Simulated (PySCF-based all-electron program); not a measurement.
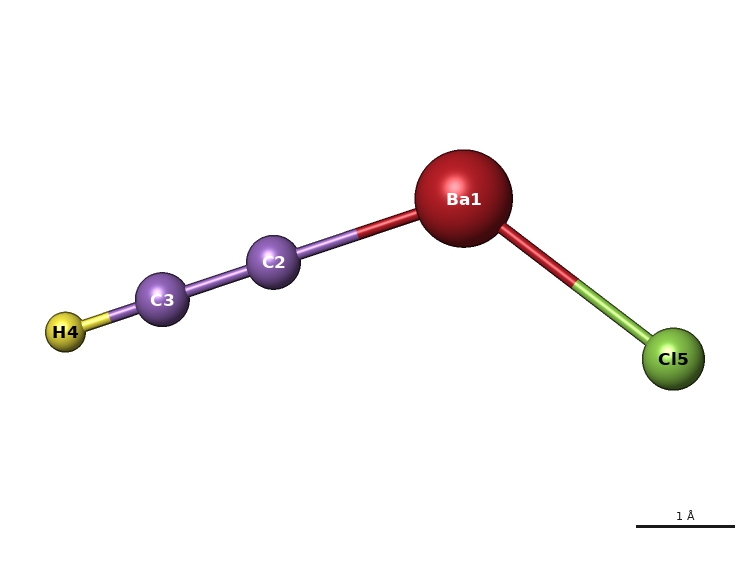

Source: calculation with PySCF-based all-electron program.

Orthographic view with a scale bar. Geometry: a fixed input geometry, not necessarily a minimum.

Give an XYZ file in the frame of the picture: x to the right, y up, z towards the viewer, origin at the mean of the atomic positions.

```xyz
5
C2HBaCl
Ba   1.39   0.94   0.30
C   -0.55   0.29  -0.12
C   -1.69  -0.09  -0.36
H   -2.68  -0.43  -0.58
Cl   3.54  -0.70   0.75
```
